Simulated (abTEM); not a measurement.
# Rocking curve of the 100 reflection of Ge

Ge, hexagonal, space group P6₃/mmc (No. 194), a = 4.077 Å and c = 6.692 Å. A beam of 200 keV electrons is tilted in steps through the Bragg condition of 100 (1.0 on the axis, a tilt of 3.55 mrad), in a multislice simulation (abTEM) with the atoms at rest. It is also turned 46 mrad off the zone axis [001], so that at the Bragg condition 71 % or more of the intensity stays in the row of reflections through the direct beam and 100.

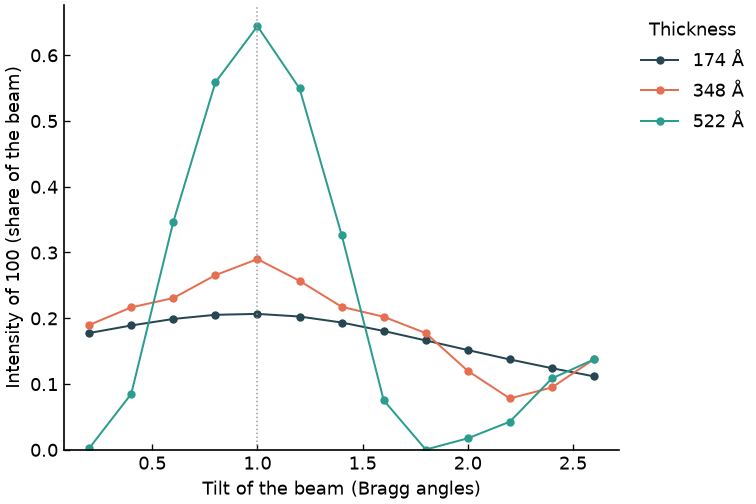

Behind 174 Å the curve is a single broad hump of 21 %. Behind 522 Å the highest value shown is 64 %, at the Bragg condition. Ge normally takes another structure (Fd3̄m).

Run time: 42 s on 1 thread of Arm Neoverse V2, shared host (abTEM, rocking curves, Ge).
